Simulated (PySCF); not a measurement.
# C3H5NSi (SMILES C#C[SiH2]N=C): PBE/aug-cc-pVDZ

Aim: the vertical ionisation energy of C3H5NSi at PBE/aug-cc-pVDZ, from 2 runs. Input form: a Python script.

The results are computed with PySCF 2.14.0.

## Step 1: Starting point

C3H5NSi: 10 atoms, total charge 0, spin state singlet. SMILES: `C#C[SiH2]N=C`. The coordinates come from a GFN2-xTB relaxation. This is one conformer, not always the lowest.

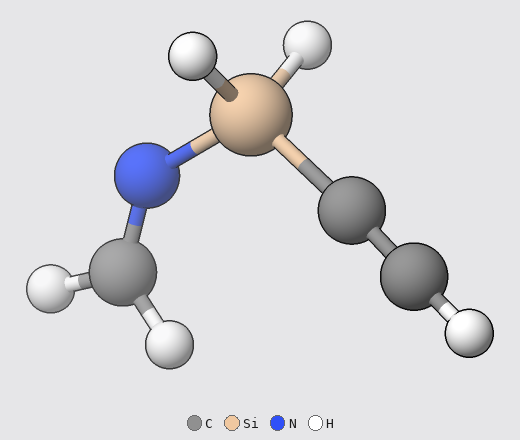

The structure, seen from a chosen angle (carbon grey, silicon light orange, nitrogen blue, hydrogen white).

## Step 2: A single-point energy at PBE/aug-cc-pVDZ

File run.py:

```python
from pyscf import gto, dft

system = gto.M(
    atom=[
    ('C', (0.878710, -0.733590, 2.284600)),
    ('C', (0.567370, -0.872850, 1.131300)),
    ('Si', (0.070000, -0.986000, -0.653650)),
    ('N', (-0.528930, 0.472050, -1.359800)),
    ('C', (-0.718360, 1.627670, -0.935920)),
    ('H', (1.158840, -0.630260, 3.294070)),
    ('H', (1.250060, -1.302120, -1.457200)),
    ('H', (-1.047390, -1.920310, -0.782290)),
    ('H', (-1.116240, 2.385300, -1.608710)),
    ('H', (-0.514070, 1.960110, 0.087590)),
],
    basis='aug-cc-pvdz',
    spin=0,
    charge=0,
    max_memory=1860,
    verbose=3,
)

ks = dft.RKS(system, xc='pbe')
ks.grids.level = 2
ks.conv_tol = 1e-10
ks.kernel()
if not ks.converged:
    ks = ks.newton().run(ks.mo_coeff, ks.mo_occ)

e_final = ks.e_tot
print(f'total energy: {e_final:.8f} hartree')
```

On the command line:

```
$ OMP_NUM_THREADS=1 python run.py
```

The program printed:

```text
converged SCF energy = -461.127543539981
total energy: -461.12754354 hartree
```

Run time: 20 s. Hardware: 1 thread of Arm Neoverse V1, shared host; peak memory 1.2 GiB.

## Step 3: The doublet cation at the same level

File start.xyz:

```xyz
10

C      0.878710    -0.733590     2.284600
C      0.567370    -0.872850     1.131300
Si     0.070000    -0.986000    -0.653650
N     -0.528930     0.472050    -1.359800
C     -0.718360     1.627670    -0.935920
H      1.158840    -0.630260     3.294070
H      1.250060    -1.302120    -1.457200
H     -1.047390    -1.920310    -0.782290
H     -1.116240     2.385300    -1.608710
H     -0.514070     1.960110     0.087590
```

File input.py:

```python
from pyscf import gto, dft

mol = gto.M(
    atom='start.xyz',
    charge=1,
    max_memory=1860,
    basis='aug-cc-pvdz',
    verbose=4,
    spin=1,
)

myscf = dft.UKS(mol)
myscf.xc = 'pbe'
myscf.grids.level = 2
myscf.conv_tol = 1e-10
myscf.kernel()
if not myscf.converged:
    myscf = myscf.newton().run(myscf.mo_coeff, myscf.mo_occ)

etot = myscf.e_tot
print('Final energy', etot)
```

On the command line:

```
$ OMP_NUM_THREADS=1 python input.py
```

The program printed:

```text
PySCF version 2.14.0

[... 62 lines left out ...]
WARN: HOMO -0.285131673846254 >= LUMO -0.285131673846255
[... 70 lines left out ...]
converged SCF energy = -460.797866284863  <S^2> = 0.75522671  2S+1 = 2.0052199
Final energy -460.7978662848634
```

It took 41 s on 1 thread of Arm Neoverse V1, shared host; peak memory 1.2 GiB.

## Step 4: What came out

Level: PBE/aug-cc-pVDZ.

| quantity | value |
| --- | --- |
| singlet C3H5NSi: total energy | -461.12754 Eh |
| singlet C3H5NSi: dipole moment | 1.47 D |
| singlet C3H5NSi: HOMO energy | -5.77 eV |
| singlet C3H5NSi: LUMO energy | -2.06 eV |
| singlet C3H5NSi: HOMO–LUMO gap | 3.71 eV |
| doublet cation: total energy | -460.79787 Eh |
| doublet cation: HOMO energy (highest over α and β) | -12.22 eV |
| doublet cation: LUMO energy (lowest over α and β) | -12.01 eV |
| doublet cation: ⟨S²⟩ | 0.755 |
| vertical ionisation energy (to the doublet cation) | 8.971 eV |

In words: The vertical ionisation energy comes to 8.97 eV (207 kcal/mol). The negative HOMO energy of the first species, 5.77 eV, lies 3.20 eV below that difference.
